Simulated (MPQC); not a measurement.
# HF (hydrogen fluoride): levels of theory compared

We compute a comparison of 6 runs (HF/3-21G, HF/def2-SVP, HF/pcseg-2, USVWN5/pcseg-0, B3LYP/pcseg-1, PBE0/def2-SVP) of HF (hydrogen fluoride). 

The results are computed with MPQC 2.3.1.

4 further runs of the same task are left out: 2 that didn't finish, 2 set aside as unsound or not needed.

## Step 1: The system as given

The species is HF (2 atoms), meant as a singlet with charge 0. As SMILES, `F`. The shape is that of a PBE0-D4/def2-TZVP optimisation.

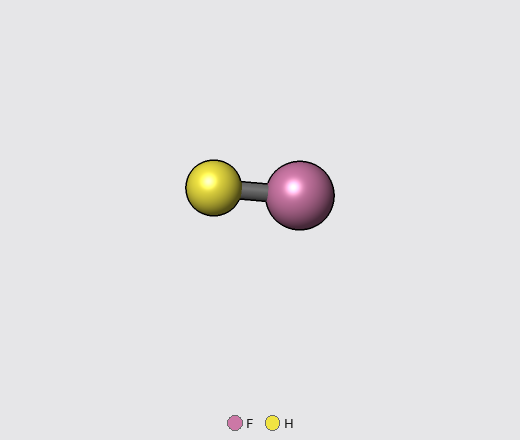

The structure, seen from a chosen angle (fluorine pink, hydrogen yellow).

## Step 2: Energy and forces at HF/3-21G (run 1)

Input file job.in:

```
% FH
molecule<Molecule>: (
    symmetry = c1
    unit = angstrom
    { atoms geometry } = {
        F  [ -0.390000 0.144600 -0.196400 ]
        H  [ 0.390000 -0.144600 0.196400 ]
    }
)
basis<GaussianBasisSet>: (
    name = "3-21G"
    molecule = $:molecule
    basisdir = "."
    puream = yes
)
mpqc: (
    checkpoint = no
    savestate = no
    restart = no
    do_energy = yes
    do_gradient = yes
    optimize = no
    mole<CLHF>: (
        molecule = $:molecule
        basis = $:basis
        total_charge = 0
        memory = 1000000000
        print_evals = yes
        print_npa = yes
        maxiter = 120
        value_accuracy = 1e-08
        guess_wavefunction<CLHF>: (
            molecule = $:molecule
            total_charge = 0
            memory = 1000000000
            value_accuracy = 1e-3
            basis<GaussianBasisSet>: (
                name = "3-21G"
                molecule = $:molecule
            )
        )
    )
)
```

The basis set 3-21G is read from a file made from the Basis Set Exchange's data (not shown).

On the command line:

```console
$ mpqc job.in > job.out
```

Standard output:

```text
MPQC: Massively Parallel Quantum Chemistry
[...]
      CLSCF::init: total charge = 0
[...]
      nbasis = 11
[...]
      iter     1 energy =  -97.5895462745 delta = 3.86913e-01
[...]
  LUMO is     6   A =   0.268596
  total scf energy =  -99.4598795760
[...]
Value of the MolecularEnergy:  -99.4598795760
  Gradient of the MolecularEnergy:
      1    0.0177626313
      2   -0.0065858372
      3    0.0089450790
      4   -0.0177626313
      5    0.0065858372
      6   -0.0089450790
  Function Parameters:
    value_accuracy    = 7.951107e-09 (1.000000e-08) (computed)
    gradient_accuracy = 7.951107e-07 (1.000000e-06) (computed)
    hessian_accuracy  = 0.000000e+00 (1.000000e-04)
[...]
      symmetry = c1
[...]
```

Run time: 0.08 s. Hardware: 1 thread of Arm Neoverse V2, shared host.

## Step 3: Energy and gradient at HF/def2-SVP (run 2)

Input file input.in:

```
% emacs should use -*- KeyVal -*- mode
molecule<Molecule>: (
   symmetry = c1
   unit = angstrom
   { atoms geometry } = {
      F  [ -0.390000 0.144600 -0.196400 ]
      H  [ 0.390000 -0.144600 0.196400 ]
   }
)
basis<GaussianBasisSet>: (
   name = "def2-SVP"
   molecule = $:molecule
   basisdir = "."
   puream = yes
)
mpqc: (
   checkpoint = no
   savestate = no
   restart = no
   do_energy = yes
   do_gradient = yes
   optimize = no
   mole<CLHF>: (
      molecule = $:molecule
      basis = $:basis
      total_charge = 0
      memory = 1000000000
      print_evals = yes
      print_npa = yes
      maxiter = 120
      value_accuracy = 1e-08
      guess_wavefunction<CLHF>: (
         molecule = $:molecule
         total_charge = 0
         memory = 1000000000
         value_accuracy = 1e-3
         basis<GaussianBasisSet>: (
            name = "MINI (Huzinaga)"
            molecule = $:molecule
         )
      )
   )
)
```

The basis set def2-SVP is read from a file made from the Basis Set Exchange's data (not shown).

On the command line:

```console
$ mpqc -o input.out input.in
```

Standard output:

```text
MPQC: Massively Parallel Quantum Chemistry
[...]
      CLSCF::init: total charge = 0
[...]
      nbasis = 6
[...]
      iter     1 energy =  -99.2042602437 delta = 9.29625e-01
[...]
  LUMO is     6   A =   0.176050
  total scf energy =  -99.9323638486
[...]
Value of the MolecularEnergy:  -99.9323638486
  Gradient of the MolecularEnergy:
      1   -0.0211612556
      2    0.0078459425
      3   -0.0106565913
      4    0.0211612556
      5   -0.0078459425
      6    0.0106565913
  Function Parameters:
    value_accuracy    = 1.656028e-09 (1.000000e-08) (computed)
    gradient_accuracy = 1.656028e-07 (1.000000e-06) (computed)
    hessian_accuracy  = 0.000000e+00 (1.000000e-04)
[...]
      symmetry = c1
[...]
```

Wall time 0.1 s (1 thread of Arm Neoverse V2, shared host).

Runs 3 to 4 aren't shown in full; the table further down has their settings and results.

## Step 4: Energy and forces at B3LYP/pcseg-1 (run 5)

Input file run.in:

```
molecule<Molecule>: (
    symmetry = c1
    unit = angstrom
    { atoms geometry } = {
        F  [ -0.390000       0.144600      -0.196400 ]
        H  [ 0.390000      -0.144600       0.196400 ]
    }
)
basis<GaussianBasisSet>: (
    name = "pcseg-1"
    molecule = $:molecule
    basisdir = "."
    puream = yes
)
mpqc: (
    checkpoint = no
    savestate = no
    restart = no
    do_energy = yes
    do_gradient = yes
    optimize = no
    mole<CLKS>: (
        molecule = $:molecule
        basis = $:basis
        total_charge = 0
        memory = 1000000000
        print_evals = yes
        print_npa = yes
        maxiter = 120
        value_accuracy = 1e-08
        functional<StdDenFunctional>: ( name = "B3LYP" )
        integrator<RadialAngularIntegrator>: ( grid = xfine )
        guess_wavefunction<CLHF>: (
            molecule = $:molecule
            total_charge = 0
            memory = 1000000000
            value_accuracy = 1e-3
            basis<GaussianBasisSet>: (
                name = "STO-3G"
                molecule = $:molecule
            )
        )
    )
)
```

The basis set pcseg-1 is read from a file made from the Basis Set Exchange's data (not shown).

On the command line:

```console
$ mpqc run.in > run.out
```

Standard output:

```text
MPQC: Massively Parallel Quantum Chemistry
[...]
      CLSCF::init: total charge = 0
[...]
      nbasis = 6
[...]
      iter     1 energy =  -98.3308111147 delta = 9.33086e-01
[...]
  Integrated electron density error = 0.000154473092
  iter     1 energy = -100.1614866533 delta = 2.42092e-01
  Integrated electron density error = 0.000010755980
  iter     2 energy = -100.2337449198 delta = 8.07224e-02
[...]
  Integrated electron density error = -0.000000025620
  iter     7 energy = -100.4188810620 delta = 1.04838e-05
  Integrated electron density error = -0.000000025614
  iter     8 energy = -100.4188810620 delta = 3.70839e-07
  Integrated electron density error = -0.000000025614
  iter     9 energy = -100.4188810620 delta = 4.74979e-08
[...]
  LUMO is     6   A =   0.028661
  total scf energy = -100.4188810620
[...]
  Integrated electron density error = -0.000000026283
  Total Gradient:
[...]
Value of the MolecularEnergy: -100.4188810620
  Gradient of the MolecularEnergy:
      1    0.0099335673
      2   -0.0036841997
      3    0.0050037081
      4   -0.0099335673
      5    0.0036841997
      6   -0.0050037081
  Closed Shell Kohn-Sham (CLKS) Parameters:
    Function Parameters:
      value_accuracy    = 4.197102e-09 (1.000000e-08) (computed)
      gradient_accuracy = 4.197102e-07 (1.000000e-06) (computed)
      hessian_accuracy  = 0.000000e+00 (1.000000e-04)
[...]
        symmetry = c1
[...]
```

Run time: 0.83 s. Hardware: 1 thread of Arm Neoverse V2, shared host.

## Step 5: Energy and gradient at PBE0/def2-SVP (run 6)

input.in, as its differences from that of step 3:

```diff
@@ -1,2 +1 @@
-% emacs should use -*- KeyVal -*- mode
 molecule<Molecule>: (
@@ -5,4 +4,4 @@
    { atoms geometry } = {
-      F  [ -0.390000 0.144600 -0.196400 ]
-      H  [ 0.390000 -0.144600 0.196400 ]
+      F  [ -0.390000       0.144600      -0.196400 ]
+      H  [ 0.390000      -0.144600       0.196400 ]
    }
@@ -22,3 +21,3 @@
    optimize = no
-   mole<CLHF>: (
+   mole<CLKS>: (
       molecule = $:molecule
@@ -31,2 +30,8 @@
       value_accuracy = 1e-08
+      functional<SumDenFunctional>: (
+         a0 = 0.25
+         coefs = [ 0.75 1 ]
+         funcs: [ <PBEXFunctional>: () <PBECFunctional>: () ]
+      )
+      integrator<RadialAngularIntegrator>: ( grid = xfine )
       guess_wavefunction<CLHF>: (
@@ -37,3 +42,3 @@
          basis<GaussianBasisSet>: (
-            name = "MINI (Huzinaga)"
+            name = "STO-3G"
             molecule = $:molecule
```

The basis set def2-SVP is read from a file made from the Basis Set Exchange's data (not shown).

On the command line:

```console
$ mpqc input.in > input.out
```

Standard output:

```text
MPQC: Massively Parallel Quantum Chemistry
[...]
      CLSCF::init: total charge = 0
[...]
      nbasis = 6
[...]
      iter     1 energy =  -98.3308111147 delta = 9.33086e-01
[...]
  Integrated electron density error = 0.000162954526
  iter     1 energy = -100.0459359952 delta = 2.41106e-01
  Integrated electron density error = 0.000015070936
  iter     2 energy = -100.1451142824 delta = 6.92619e-02
[...]
  Integrated electron density error = -0.000000029675
  iter     8 energy = -100.2583651297 delta = 2.04348e-06
  Integrated electron density error = -0.000000029671
  iter     9 energy = -100.2583651297 delta = 3.70106e-07
  Integrated electron density error = -0.000000029671
  iter    10 energy = -100.2583651297 delta = 4.12088e-08
[...]
  LUMO is     6   A =   0.064952
  total scf energy = -100.2583651297
[...]
  Integrated electron density error = -0.000000030068
  Total Gradient:
[...]
Value of the MolecularEnergy: -100.2583651297
  Gradient of the MolecularEnergy:
      1    0.0002593095
      2   -0.0000983513
      3    0.0001323559
      4   -0.0002593095
      5    0.0000983513
      6   -0.0001323559
  Closed Shell Kohn-Sham (CLKS) Parameters:
    Function Parameters:
      value_accuracy    = 8.361033e-10 (1.000000e-08) (computed)
      gradient_accuracy = 8.361033e-08 (1.000000e-06) (computed)
      hessian_accuracy  = 0.000000e+00 (1.000000e-04)
[...]
        symmetry = c1
[...]
```

Run time: 1.1 s. Hardware: 1 thread of Arm Neoverse V2, shared host.

## Step 6: The series

| run | level | starting guess | task | energy (Eh) | HOMO energy (eV) | LUMO energy (eV) | HOMO–LUMO gap (eV) | wall time |
| --- | --- | --- | --- | --- | --- | --- | --- | --- |
| 1 | HF/3-21G | 3-21G | gradient | -99.459880 | -16.29 | 7.31 | 23.60 | 0.08 s |
| 2 | HF/def2-SVP | MINI (Huzinaga) | gradient | -99.932364 | -17.26 | 4.79 | 22.05 | 0.1 s |
| 3 | HF/pcseg-2 | STO-3G | gradient | -100.060672 | -17.68 | 2.63 | 20.31 | 0.36 s |
| 4 | USVWN5/pcseg-0 (Cartesian functions) | STO-3G | energy | -99.473973 | – | – | – | 0.22 s |
| 5 | B3LYP/pcseg-1 | STO-3G | gradient | -100.418881 | -10.92 | 0.78 | 11.70 | 0.83 s |
| 6 | PBE0/def2-SVP | STO-3G | gradient | -100.258365 | -10.91 | 1.77 | 12.68 | 1.1 s |

## Step 7: Summary of results

| quantity | value |
| --- | --- |
| run 6: total energy | -100.25837 Eh |
| run 6: HOMO energy | -10.91 eV |
| run 6: LUMO energy | 1.77 eV |
| run 6: HOMO–LUMO gap | 12.68 eV |
| run 6: largest force on an atom | 0.016 eV/Å |

Over runs 1, 2, 3, 5, 6 the HOMO–LUMO gap runs from 11.70 eV (B3LYP/pcseg-1) to 23.60 eV (HF/3-21G). The two ends differ in method and basis. Totals of different functionals can't be ranked against each other. All runs together took 2.7 s, the longest 1.1 s.
